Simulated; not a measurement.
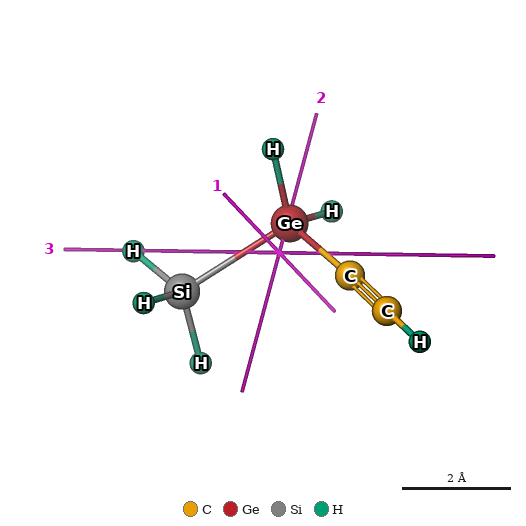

The three principal axes of inertia are drawn and numbered. Distant atoms are faded towards the background colour. The geometry was computed by an optimisation with PBE-D4/def2-SVP. No frequency run is at hand to confirm it as a minimum. Masses are those of the most abundant isotopes; constants are for the rigid equilibrium geometry.

> Which line is the a axis (least moment of inertia), which b and which c?

a is line 3, b is line 2, c is line 1; the moments are 86.9, 246, 320 u Å².

> What kind of rotor is it, and what are its rotational constants in cm⁻¹?

An asymmetric top (Cs): A = 0.194, B = 0.0685, C = 0.0526 cm⁻¹. Ray's parameter κ is −0.77, nearer the prolate limit.

Run time: the calculation behind this (10 atoms in its input) took 6 s on 4 threads of Arm Neoverse V1. The host was shared, and the program was a development build.
